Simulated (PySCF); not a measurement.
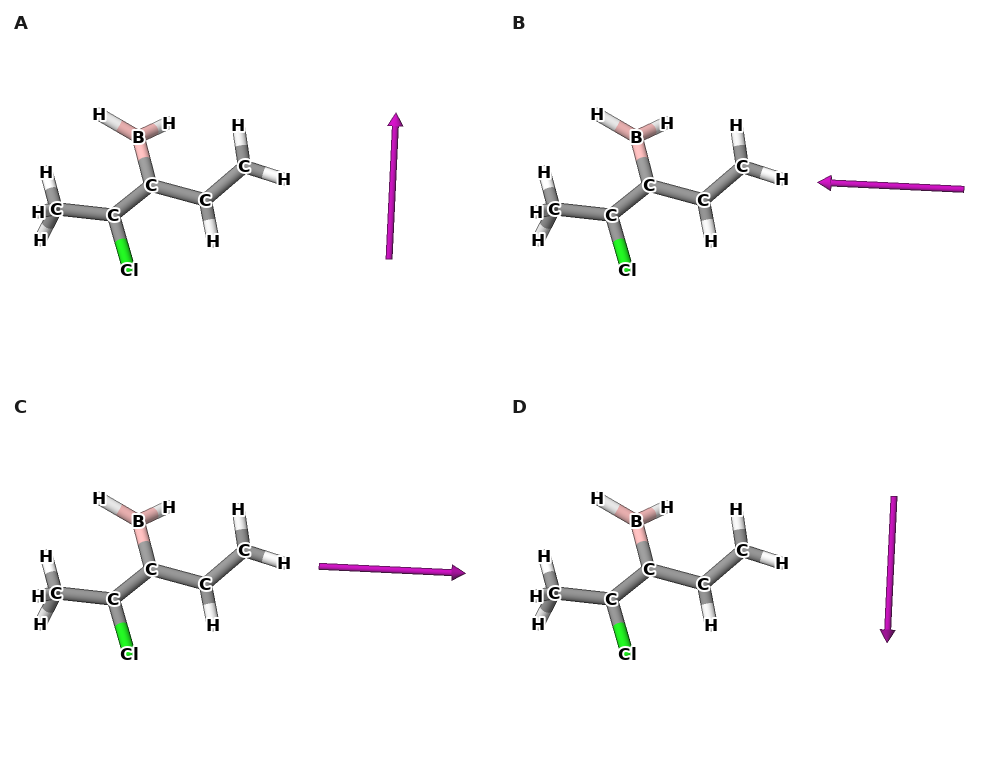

The same molecule four times, each with an arrow. The geometry was computed by an optimisation with GFN2-xTB. No frequency run is at hand to confirm it as a minimum. Level of theory: PBE0/pcSseg-1, gas phase (PySCF 2.14.0).

Which arrow points along the dipole moment, from the negative to the positive end?

Answer. B. The dipole moment is 0.96 D.

The geometry is semi-empirical. Around B such bond lengths and angles can be off by a tenth of an ångström or more and by several degrees, and values that hang on the shape move with them.

Time and hardware: the PBE0/pcSseg-1 NMR shielding run behind this (15 atoms in its input) took 32 s of wall time on one thread of Arm Neoverse V1, with a peak memory of 0.74 GiB. The host was shared with other jobs.
